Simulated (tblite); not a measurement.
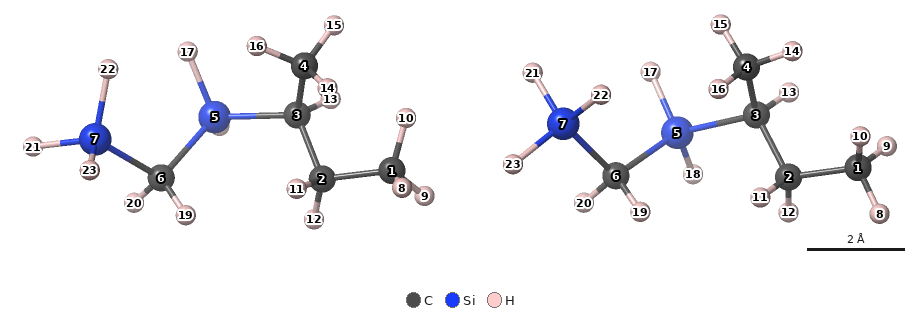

Two geometries of C5H16Si2, drawn at one scale. One is the start of a relaxation, the other its converged end. The picture is a ball-and-stick view, seen face on.

The calculation used tblite, GFN2-xTB geometry optimisation, gas phase. 

### Which one is relaxed?

The right one is the relaxed one. H21 moves most after the best rigid fit: 1.74 Å. By element the largest moves are H 1.74 Å, Si 0.42 Å, C 0.37 Å. Near-neighbour distances that change, for instance: C3–Si5 1.842 → 1.912 Å, Si5–C6 1.847 → 1.903 Å, C1–H10 1.130 → 1.087 Å, C3–H13 1.134 → 1.096 Å. Among the angles between lasting bonds that change: Si5–C6–H19 115.5° → 109.4°, C1–C2–C3 108.1° → 113.6°, Si5–C6–Si7 112.0° → 117.3°. Groups turn about C6–Si7 by about 60°, C3–C4 by about 60°, C1–C2 by about 50°. The energy falls by 85.2 kJ/mol in 198 geometry steps. The run took 3.1 s on 1 thread of Arm Neoverse N1 (shared host).
